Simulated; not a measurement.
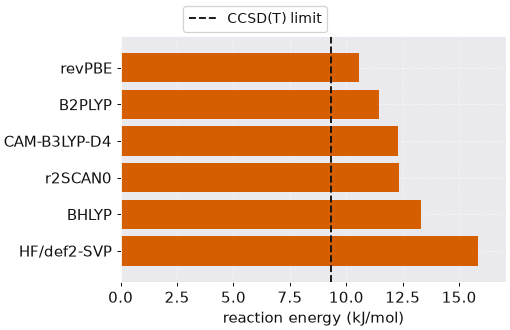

Electronic reaction energy of GeH₂ICl ([Cl][GeH2][I]) + CH₅ClOSSi (CO[SiH](S)Cl) → GeH₃SCl ([SH][GeH2][Cl]) + CH₄ClIOSi (CO[SiH](Cl)I) (SMILES in brackets) at several levels (functionals in def2-TZVPP unless a basis is named), isolated molecules at PBE0-D4 triple-zeta geometries, minima by their frequencies, no zero-point or thermal terms. The line is frozen-core CCSD(T) at the basis limit (MP2 extrapolated from triple and quadruple zeta, plus CCSD(T) less MP2 in a smaller set). B2PLYP holds a correlation term that converges slowly with the basis, so part of the distance to the limit is basis error. No dispersion term is added to revPBE, B2PLYP, r2SCAN0 and BHLYP. The distance of HF/def2-SVP to the limit includes basis error. Core potentials past Kr.

Q: What range do the values span, the line included?

A: From 9.3 kJ/mol (CCSD(T) limit) to 15.8 kJ/mol (HF/def2-SVP).

Q: Give the values.

A:
```tsv
level	kJ/mol	less CCSD(T) limit
revPBE	10.6	1.3
B2PLYP	11.4	2.1
CAM-B3LYP-D4	12.3	3.0
r2SCAN0	12.3	3.0
BHLYP	13.3	4.0
HF/def2-SVP	15.8	6.5
CCSD(T) limit	9.3	0.0
```

Caveats: no scalar relativity up to krypton; outer-core shells are correlated without core-valence functions, which makes the correlated values less sure; spin-orbit coupling is left out, and with I it can shift these values; one conformer of each flexible molecule.
